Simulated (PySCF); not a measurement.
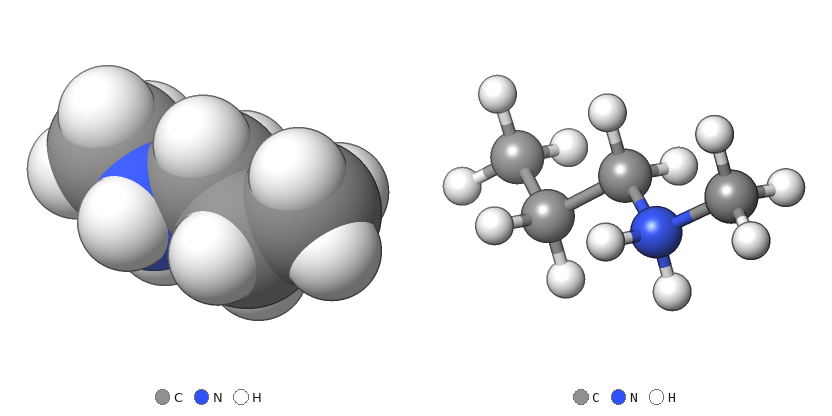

Both panels show the same species.

The species has charge +1 and is a spin singlet. Computed geometry: GFN2-xTB optimisation. No frequency run is at hand to confirm it as a minimum.

Description:

Formula C₄H₁₂N⁺. SMILES: `CCC[NH2+]C`. It has no ring. This geometry has Cs symmetry. Coordination: 4 C tetrahedral; 1 N tetrahedral.

The parts below concern this one geometry. Atoms keep their numbers from picture to picture.

**Charges**

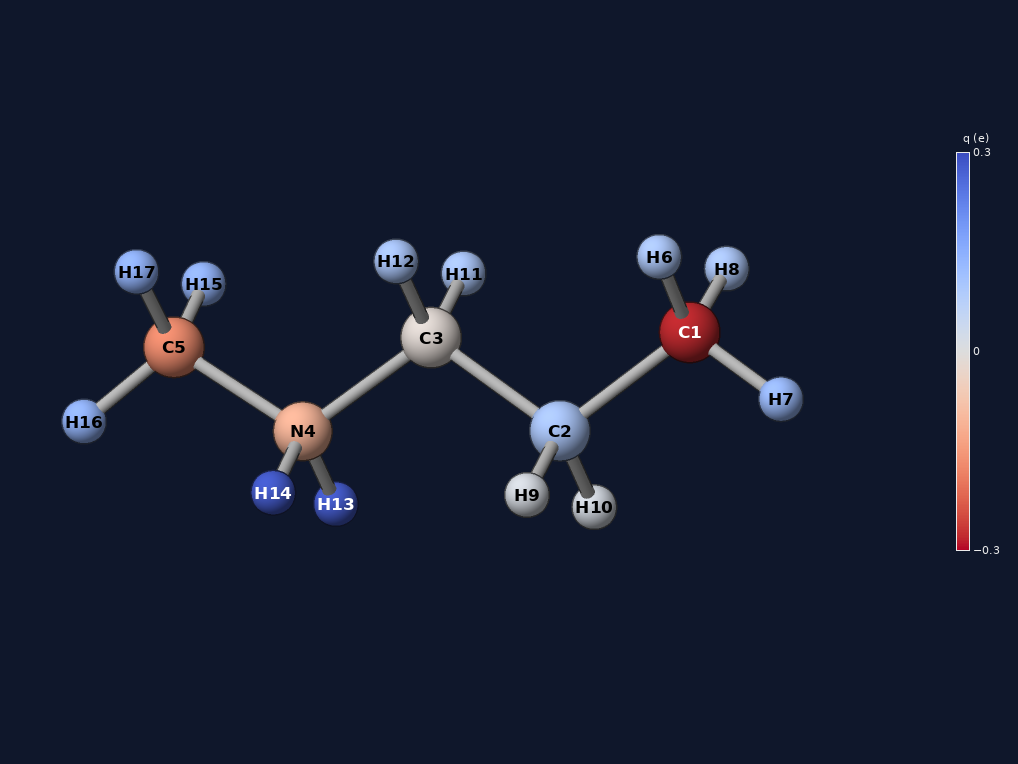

Atoms are coloured by their ESP-fitted charges. No frequency run is at hand to confirm it as a minimum. Properties computed with PBE0/pcSseg-1, gas phase (PySCF 2.14.0).

**Which atom carries the highest charge (most positive or least negative)?**

H13, H14 (0.27 to 0.28 e).

**And the lowest?**

C1 (−0.28 e).

Give the ESP-fitted charges atom by atom.

```json
{"atom": "C1", "value (e)": "−0.28"}
{"atom": "C2", "value (e)": "0.09"}
{"atom": "C3", "value (e)": "−0.01"}
{"atom": "N4", "value (e)": "−0.10"}
{"atom": "C5", "value (e)": "−0.16"}
{"atom": "H6", "value (e)": "0.09"}
{"atom": "H7", "value (e)": "0.12"}
{"atom": "H8", "value (e)": "0.09"}
{"atom": "H9", "value (e)": "0.01"}
{"atom": "H10", "value (e)": "0.02"}
{"atom": "H11", "value (e)": "0.09"}
{"atom": "H12", "value (e)": "0.09"}
{"atom": "H13", "value (e)": "0.28"}
{"atom": "H14", "value (e)": "0.27"}
{"atom": "H15", "value (e)": "0.13"}
{"atom": "H16", "value (e)": "0.13"}
{"atom": "H17", "value (e)": "0.13"}
```

**Polarisability**

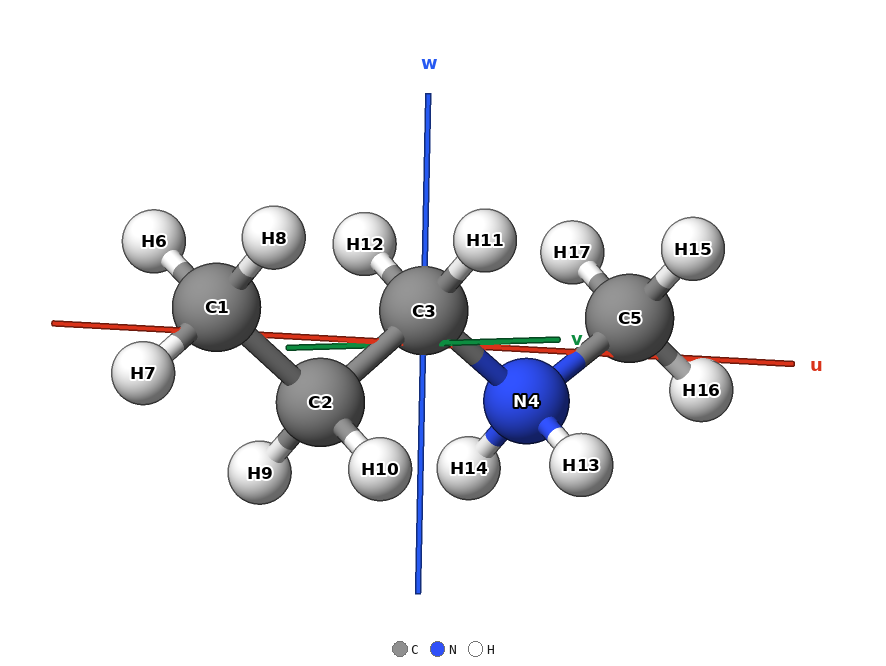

The lines u, v and w are the principal axes of the static dipole polarisability. No frequency run is at hand to confirm it as a minimum. Method: PBE0/def2-SVPD (PySCF 2.14.0).

**Along which axis is the molecule most polarisable, and along which least?**

Most along u (close to the long direction C1···C5), least along v.

**Give the three principal values.**

u 65.7, v 47.6, w 50.4 bohr³; mean 54.5, anisotropy 16.9 bohr³.

**Quadrupole coupling**

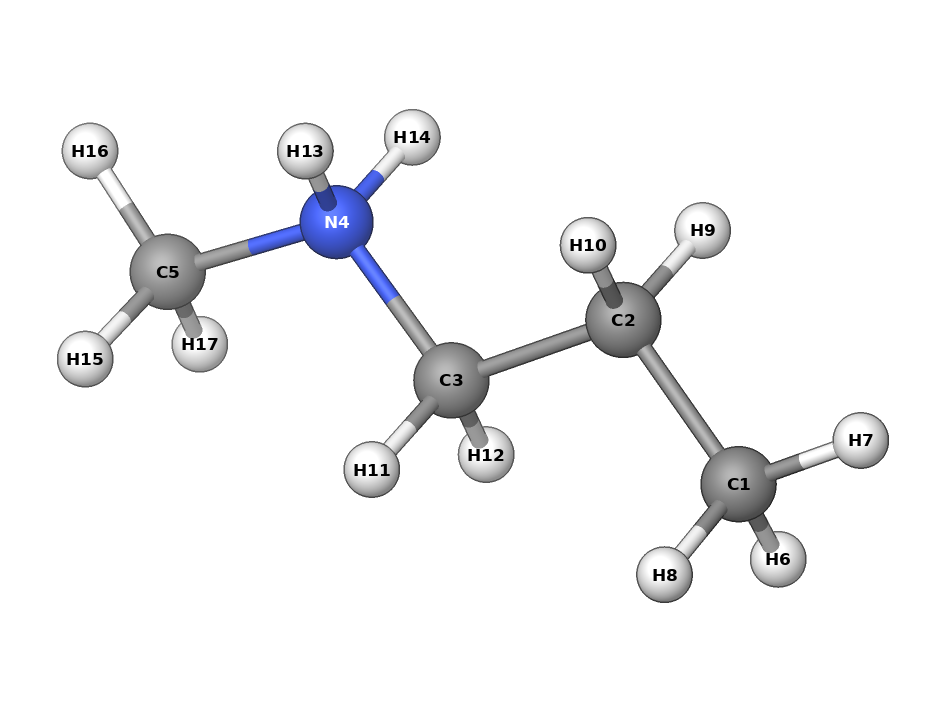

No frequency run is at hand to confirm it as a minimum. Electric field gradients from the ground-state density, PBE0/pcSseg-1 (PySCF 2.14.0), non-relativistic apart from any core potentials.

Give the largest field-gradient component, the quadrupole coupling constant and the asymmetry for 14N at N4 (Q = 20.44 mb), 2H at H6 (Q = 2.86 mb), 2H at H7 (Q = 2.86 mb), 2H at H9 (Q = 2.86 mb), 2H at H11 (Q = 2.86 mb).

```tsv
atom	V_zz (a.u.)	e²qQ/h (MHz)	η
N4	0.041	0.196	0.23
H6	0.312	0.209	0.04
H7	0.313	0.210	0.03
H9	0.298	0.200	0.05
H11	0.288	0.194	0.10
```

**Bond orders**

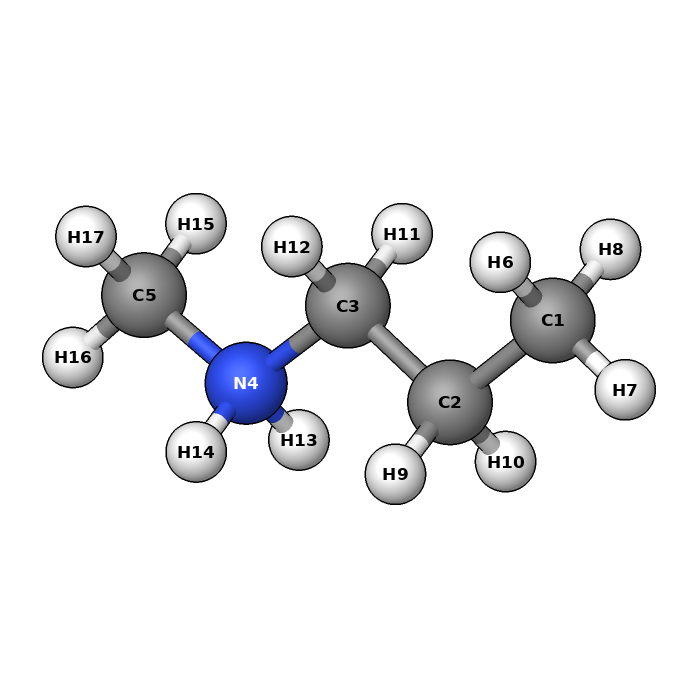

Every bond is drawn as one stick. No frequency run is at hand to confirm it as a minimum. Method: PBE0/pcSseg-1 (PySCF 2.14.0).

List the Mayer bond orders of C1–C2, C1–H7, C1–H6, C2–C3, C2–H9, C3–N4, C3–H11, N4–C5, N4–H13, C5–H16, C5–H15 (one bond of each equivalent set).

```csv
bond,Mayer order,length (Å)
C1–C2,1.06,1.526
C1–H7,0.95,1.085
C1–H6,0.96,1.086
C2–C3,1.02,1.525
C2–H9,0.94,1.092
C3–N4,0.84,1.490
C3–H11,0.94,1.091
N4–C5,0.90,1.477
N4–H13,0.90,1.028
C5–H16,0.95,1.088
C5–H15,0.95,1.088
```

Wall time of the runs with 17 atoms in the input: PBE0/pcSseg-1 NMR shielding, 14 s; TDDFT PBE0/def2-SVPD, 21 s. They ran on one thread of Arm Neoverse V1. This isn't a like-for-like benchmark. The hosts were shared with other jobs.
